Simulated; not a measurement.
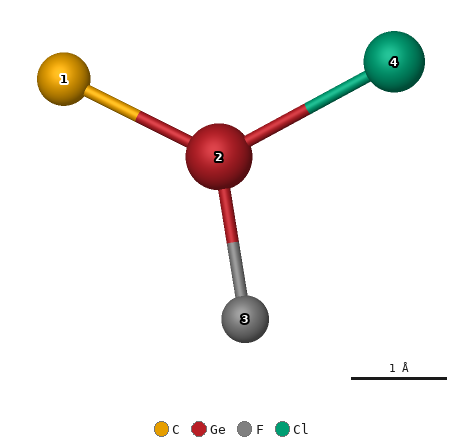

Fig. 1: The structure as given in the input (ball-and-stick view, seen at an oblique angle; atoms are numbered from 1 in the order of the input). Sticks mark near contacts. Bond lengths as drawn: Cl–Ge 2.14 Å, C–Ge 1.87 Å and F–Ge 1.73 Å.

## CClFGe: single-point calculation

- system: CClFGe
- method: B3LYP/def2-SVP, RKS

The geometry was optimised with r2SCAN/def2-SVP.

## Input file
```yaml
crystal:
  periodic: [false, false, false]
  atoms:
    - {symbol: C, position_ang: [0.858598, -0.917849, 0.638885]}
    - {symbol: Ge, position_ang: [-0.267537, 0.193971, -0.359579]}
    - {symbol: F, position_ang: [-1.732357, -0.299433, -1.146729]}
    - {symbol: Cl, position_ang: [0.021196, 2.282611, -0.731077]}
basis:
  gaussian:
    orbitals: def2-SVP
hamiltonian:
  xc: {name: B3LYP}
```

Run as:
```bash
dft run molecule.yaml --threads 1 --pin off --max-ram 3480MiB --events-out events.jsonl --progress --plain --runs-dir runs
```

## What the program printed
```
Functional definition: B3LYP
  name "B3LYP"
  parameter a0 = 0.2
  parameter ax = 0.72
  parameter ac = 0.81
  exchange = (1 - a0 - ax)*slater_x + ax*b88_x + a0*exact_x
  correlation = (1 - ac)*vwn_rpa_c + ac*lyp_c
742 factors; integrals over basis functions are off by at most 4.9e-4 eV
mean field evaluation 1: about -72773.8388 eV, gradient 4.3e1 eV
mean field evaluation 2: about -72756.9736 eV, gradient 8.8e1 eV
mean field evaluation 4: about -72777.7164 eV, gradient 6.3e0 eV
mean field evaluation 8: about -72777.8617 eV, gradient 5.9e-1 eV
mean field evaluation 16: about -72777.8625 eV, gradient 2.2e-4 eV
mean field -72777.86248208 eV, -2674.5371156096 hartree, gradient 6.2e-5 eV, S^2 0.000000; 2 other end points of the search recorded, 0 dependent functions left out
reference -72777.86267286 eV, -2674.5371226204 hartree; 32, 32 occupied and 46, 46 virtual orbitals, 742 factors
Total energy: -72777.86267286 eV, -2674.5371226204 hartree
```

## Summary

```csv
quantity,value
outcome,converged
total energy,−2674.537123 hartree
basis functions,78
SCF solution under orbital rotations,stable
hardware,"1 thread of Arm Neoverse V1, 24 GiB of memory available, shared host"
wall time,3.3 s
peak memory,0.15 GiB
```
